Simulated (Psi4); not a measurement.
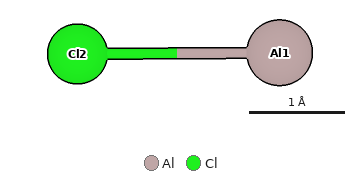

*The input geometry (ball-and-stick view, seen on its broad side; atoms are numbered from 1 in the order of the input). Sticks mark near contacts.*

**AlCl: geometry relaxation (part 1 of 4)**

The run: geometry relaxation of AlCl (aluminium monochloride). Method and program: wB97X-D/pcseg-1, RKS (Psi4 1.11).

Input (alcl.in):
```
memory 1600 mb

molecule m {
  0 1
  Al     0.000000     0.000000     0.000000
  Cl     0.000000     0.000000     2.130113
  symmetry c1
}

set puream true
set scf_type pk
set dft_radial_points 99
set dft_spherical_points 590
set g_convergence gau_tight
set geom_maxiter 50

e_tot, wfn = optimize("wb97x-d/pcseg-1", return_wfn=True)
print_variables()
```

Launch command:
```bash
psi4 -i alcl.in -o alcl.out -n 1
```

The program's output:
```
Psi4 1.11 release

gradient() will perform analytic gradient computation.

   => Loading Basis Set <=

    Name: PCSEG-1
    Role: ORBITAL
    Keyword: BASIS

   => WB97X-D: Empirical Dispersion <=

    Chai and Head-Gordon Dispersion Correction

        s6 =       1.000000

         ---------------------------------------------------------
                                   SCF
                              RKS Reference
                        1 Threads,   1525 MiB Core
         ---------------------------------------------------------

  ==> Geometry <==

    Molecular point group: c1
    Full point group: C_inf_v

    Geometry (in Angstrom), charge = 0, multiplicity = 1:

       Center              X                  Y                   Z               Mass
    ------------   -----------------  -----------------  -----------------  -----------------
         AL           0.000000000000     0.000000000000    -1.202375097812    26.981538530000
         CL           0.000000000000     0.000000000000     0.927737902188    34.968852682000

  Running in c1 symmetry.

  Rotational constants: A = ************  B =      0.24394  C =      0.24394 [cm^-1]
  Rotational constants: A = ************  B =   7313.20712  C =   7313.20712 [MHz]
  Nuclear repulsion =   54.902328448335837

  Charge       = 0
  Multiplicity = 1
  Electrons    = 30
  Nalpha       = 15
  Nbeta        = 15

  ==> Algorithm <==

  SCF Algorithm Type is PK.
  DIIS enabled.
  MOM disabled.
  Fractional occupation disabled.
  Guess Type is SAD.
  Energy threshold   = 1.00e-08
  Density threshold  = 1.00e-08
  Integral threshold = 1.00e-12

  ==> Primary Basis <==

  Basis Set: PCSEG-1
    Blend: PCSEG-1
    Number of shells: 16
    Number of basis functions: 36
    Number of Cartesian functions: 38
    Spherical Harmonics?: true
    Max angular momentum: 2

  ==> DFT Potential <==

   => LibXC <=

    Version 7.1.2

   => Composite Functional: WB97X-D <=

    wB97X-D Hyb-GGA Exchange-Correlation Functional

    Deriv               =              1
    GGA                 =           TRUE
    Meta                =          FALSE

    Exchange Hybrid     =           TRUE
    MP2 Hybrid          =          FALSE

   => Exchange-Correlation Functionals <=

    1.0000   wB97X-D range-separated functional

   => Exact (HF) Exchange <=

    0.7780            HF,LR [omega = 0.2000]
    0.2220               HF

   => LibXC Density Thresholds  <==

    XC_HYB_GGA_XC_WB97X_D:  1.00E-14

   => Molecular Quadrature <=

    Radial Scheme          =       TREUTLER
    Pruning Scheme         =           NONE
    Nuclear Scheme         =       TREUTLER

    Blocking Scheme        =         OCTREE
    BS radius alpha        =              1
    Pruning alpha          =              1
    Radial Points          =             99
    Spherical Points       =            590
    Total Points           =         110946
    Total Blocks           =            964
    Max Points             =            256
    Max Functions          =             35
    Weights Tolerance      =       1.00E-15

  ==> Integral Setup <==

  Using in-core PK algorithm.
   Calculation information:
      Number of atoms:                   2
      Number of AO shells:              16
      Number of primitives:             44
      Number of atomic orbitals:        38
      Number of basis functions:        36

      Integral cutoff                 1.00e-12
      Number of threads:                 1

  Performing in-core PK
  Using 666333 doubles for integral storage.
  We computed 8902 shell quartets total.
  Whereas there are 9316 unique shell quartets.

  Computing range-separated integrals for PK
  We computed 8902 wK shell quartets total.
  Whereas there are 9316 wK unique shell quartets.

  ==> DiskJK: Disk-Based J/K Matrices <==

    J tasked:                  Yes
    K tasked:                  Yes
    wK tasked:                 Yes
    Omega:               2.000E-01
    Memory [MiB]:             1046
    Schwarz Cutoff:          1E-12

  Cached 100.0% of DFT collocation blocks in 0.096 [GiB].

  Minimum eigenvalue in the overlap matrix is 4.5749439197E-02.
  Reciprocal condition number of the overlap matrix is 1.4688747287E-02.
    Using symmetric orthogonalization.

  ==> Pre-Iterations <==

  SCF Guess: Superposition of Atomic Densities via on-the-fly atomic UHF (no occupation information).

   -------------------------
    Irrep   Nso     Nmo
   -------------------------
     A         36      36
   -------------------------
    Total      36      36
   -------------------------

  ==> Iterations <==

                        Total Energy        Delta E     RMS |[F,P]|

   @RKS iter SAD:  -702.17338266208355   -7.02173e+02   0.00000e+00
   @RKS iter   1:  -702.61490809412589   -4.41525e-01   5.64805e-03 DIIS/ADIIS
   @RKS iter   2:  -702.62880478222144   -1.38967e-02   4.08268e-03 DIIS/ADIIS
   @RKS iter   3:  -702.64196757312709   -1.31628e-02   2.63812e-04 DIIS/ADIIS
   @RKS iter   4:  -702.64204108965521   -7.35165e-05   7.88400e-05 DIIS
   @RKS iter   5:  -702.64204947720498   -8.38755e-06   1.66235e-05 DIIS
   @RKS iter   6:  -702.64205010271451   -6.25510e-07   3.25492e-06 DIIS
   @RKS iter   7:  -702.64205013178344   -2.90689e-08   3.49428e-07 DIIS
   @RKS iter   8:  -702.64205013217554   -3.92106e-10   6.88714e-08 DIIS
   @RKS iter   9:  -702.64205013219407   -1.85310e-11   6.88551e-09 DIIS
  Energy and wave function converged.

  ==> Post-Iterations <==

   Electrons on quadrature grid:
      Ntotal   =   29.9999997408 ; deviation = -2.592e-07

    Orbital Energies [Eh]
    ---------------------

    Doubly Occupied:

       1A   -101.655182     2A    -56.207470     3A     -9.553418
       4A     -7.301668     5A     -7.299140     6A     -7.299140
       7A     -4.282650     8A     -2.824899     9A     -2.824899
      10A     -2.821230    11A     -0.902163    12A     -0.496645
      13A     -0.415361    14A     -0.415361    15A     -0.324722

    Virtual:

      16A     -0.005210    17A     -0.005210    18A      0.070104
      19A      0.175883    20A      0.198986    21A      0.198986
      22A      0.252432    23A      0.422682    24A      0.478510
      25A      0.478510    26A      0.596911    27A      0.596911
      28A      0.643270    29A      0.643272    30A      0.694217
      31A      0.738344    32A      0.825909    33A      0.825914
      34A      0.946286    35A      0.946286    36A      1.268987

    Final Occupation by Irrep:
              A
    DOCC [    15 ]
    NA   [    15 ]
    NB   [    15 ]

  @RKS Final Energy:  -702.64205013219407

   => Energetics <=

    Nuclear Repulsion Energy =             54.9023284483358367
    One-Electron Energy =               -1082.3124472137981229
    Two-Electron Energy =                 358.9548607855170417
    DFT Exchange-Correlation Energy =     -34.1867636847333287
    Empirical Dispersion Energy =          -0.0000284675153104
    VV10 Nonlocal Energy =                  0.0000000000000000
    Total Energy =                       -702.6420501321940719

Computation Completed

Properties will be evaluated at   0.000000,   0.000000,   0.000000 [a0]

Properties computed using the SCF density matrix

 Multipole Moments:

 ------------------------------------------------------------------------------------
     Multipole            Electronic (a.u.)      Nuclear  (a.u.)        Total (a.u.)
 ------------------------------------------------------------------------------------

 L = 1.  Multiply by 2.5417464519 to convert [e a0] to [Debye]
 Dipole X            :         -0.0000000            0.0000000           -0.0000000
 Dipole Y            :          0.0000000            0.0000000            0.0000000
 Dipole Z            :         -0.9186472            0.2658241           -0.6528230
 Magnitude           :                                                    0.6528230

 ------------------------------------------------------------------------------------

	total time  =          1 seconds =       0.02 minutes

         ------------------------------------------------------------
                                   SCF GRAD
         ------------------------------------------------------------

  ==> Geometry <==

    Molecular point group: c1
    Full point group: C_inf_v

    Geometry (in Angstrom), charge = 0, multiplicity = 1:

       Center              X                  Y                   Z               Mass
    ------------   -----------------  -----------------  -----------------  -----------------
         AL           0.000000000000     0.000000000000    -1.202375097812    26.981538530000
         CL           0.000000000000     0.000000000000     0.927737902188    34.968852682000

  Nuclear repulsion =   54.902328448335837

  ==> Basis Set <==

  Basis Set: PCSEG-1
    Blend: PCSEG-1
    Number of shells: 16
    Number of basis functions: 36
    Number of Cartesian functions: 38
    Spherical Harmonics?: true
    Max angular momentum: 2

  ==> DirectJKGrad: Integral-Direct SCF Gradients <==

    Gradient:                    1
    J tasked:                  Yes
    K tasked:                  Yes
    wK tasked:                 Yes
    Omega:               2.000E-01
    Integrals threads:           1
    Schwarz Cutoff:          1E-12

   => Molecular Quadrature <=

    Radial Scheme          =       TREUTLER
    Pruning Scheme         =           NONE
    Nuclear Scheme         =       TREUTLER

    Blocking Scheme        =         OCTREE
    BS radius alpha        =              1
    Pruning alpha          =              1
    Radial Points          =             99
    Spherical Points       =            590
    Total Points           =         110946
    Total Blocks           =            964
    Max Points             =            256
    Max Functions          =             35
    Weights Tolerance      =       1.00E-15

  -Total Gradient:
     Atom            X                  Y                   Z
    ------   -----------------  -----------------  -----------------
       1       -0.000000000001     0.000000000000     0.007648939136
       2        0.000000000001    -0.000000000000    -0.007855194905

	total time  =          1 seconds =       0.02 minutes

    			-----------------------------------------

    			 OPTKING 3.0: for geometry optimizations

    			        with contributions from

    			-----------------------------------------

	                            ===> Fragment 1 <==

	 Z (Atomic Numbers)          Masses                          Geom
	      13.000000            26.981539          0.00000000  0.00000000 -2.27215963
	      17.000000            34.968853          0.00000000  0.00000000  1.75317055

	 - Coordinate -           - BOHR/RAD -       - ANG/DEG -
	 R(1,2)           =         4.025330           2.130113

	        --- Internal Coordinate Step in ANG or DEG, aJ/ANG or AJ/DEG ---
	-------------------------------------------------------------------------------
	           Coordinate      Previous         Force          Change          New
	           ----------      --------        ------          ------        ------
	               R(1,2)       2.13011        0.06387        0.01772       2.14783
	-------------------------------------------------------------------------------

	                                 ==> Convergence Check <==

	Measures of convergence in internal coordinates in au.

	Criteria marked as inactive (o), active & met (*), and active & unmet ( ).

	----------------------------------------------------------------------------------------------~
	   Step    Total Energy     Delta E     Max Force     RMS Force      Max Disp      RMS Disp   ~
	----------------------------------------------------------------------------------------------~
	  Convergence Criteria              o    1.50e-05 *    1.00e-05 *    6.00e-05 *    4.00e-05 *~
	----------------------------------------------------------------------------------------------~
	     1    -702.64205013   -7.03e+02 o    7.75e-03      7.75e-03      3.35e-02      3.35e-02    ~
	----------------------------------------------------------------------------------------------

Next Geometry in Ang
	Fragment 1 (Ang)

	   Al   0.0000000000   0.0000000000  -1.2112353191
	   Cl   0.0000000000   0.0000000000   0.9365981235

    Structure for next step:
    Molecular point group: c1
    Full point group: C_inf_v

    Geometry (in Angstrom), charge = 0, multiplicity = 1:

    AL           0.000000000000     0.000000000000    -1.212377674612
    CL           0.000000000000     0.000000000000     0.935455767964

gradient() will perform analytic gradient computation.

  ==> Geometry <==

    Molecular point group: c1
    Full point group: C_inf_v

    Geometry (in Angstrom), charge = 0, multiplicity = 1:

       Center              X                  Y                   Z               Mass
    ------------   -----------------  -----------------  -----------------  -----------------
         AL           0.000000000000     0.000000000000    -1.212377674612    26.981538530000
         CL           0.000000000000     0.000000000000     0.935455767964    34.968852682000

  Running in c1 symmetry.

  Rotational constants: A = ************  B =      0.23993  C =      0.23993 [cm^-1]
  Rotational constants: A = ************  B =   7193.03144  C =   7193.03144 [MHz]
  Nuclear repulsion =   54.449363363008921

  Charge       = 0
  Multiplicity = 1
  Electrons    = 30
  Nalpha       = 15
  Nbeta        = 15

  ==> Algorithm <==

  SCF Algorithm Type is PK.
  DIIS enabled.
  MOM disabled.
  Fractional occupation disabled.
  Guess Type is READ.
  Energy threshold   = 1.00e-08
  Density threshold  = 1.00e-08
  Integral threshold = 1.00e-12

   => Molecular Quadrature <=

    Radial Scheme          =       TREUTLER
    Pruning Scheme         =           NONE
    Nuclear Scheme         =       TREUTLER

    Blocking Scheme        =         OCTREE
    BS radius alpha        =              1
    Pruning alpha          =              1
    Radial Points          =             99
    Spherical Points       =            590
    Total Points           =         110947
    Total Blocks           =            965
    Max Points             =            255
    Max Functions          =             35
    Weights Tolerance      =       1.00E-15

   => Loading Basis Set <=

    Name: PCSEG-1
    Role: ORBITAL
    Keyword: BASIS

  Reading orbitals from file scr/alcl.m.6048.180.npy, no projection.

  ==> Integral Setup <==

  Using in-core PK algorithm.
   Calculation information:
      Number of atoms:                   2
      Number of AO shells:              16
      Number of primitives:             44
      Number of atomic orbitals:        38
      Number of basis functions:        36

      Integral cutoff                 1.00e-12
      Number of threads:                 1

  Performing in-core PK
  Using 666333 doubles for integral storage.
  We computed 8901 shell quartets total.
  Whereas there are 9316 unique shell quartets.

  Computing range-separated integrals for PK
  We computed 8901 wK shell quartets total.
  Whereas there are 9316 wK unique shell quartets.

  ==> DiskJK: Disk-Based J/K Matrices <==

    J tasked:                  Yes
    K tasked:                  Yes
    wK tasked:                 Yes
    Omega:               2.000E-01
    Memory [MiB]:             1046
    Schwarz Cutoff:          1E-12

  Cached 100.0% of DFT collocation blocks in 0.096 [GiB].

  Minimum eigenvalue in the overlap matrix is 4.6630981090E-02.
  Reciprocal condition number of the overlap matrix is 1.5024439863E-02.
    Using symmetric orthogonalization.

  ==> Pre-Iterations <==

  SCF Guess: Orbitals guess was supplied from a previous computation.
```

Time and hardware: the Psi4 run behind this (2 atoms in its input) needed 11 s of wall time on one thread of Intel Xeon 6975P-C (Granite Rapids). The host was shared with other jobs, which can slow a run.
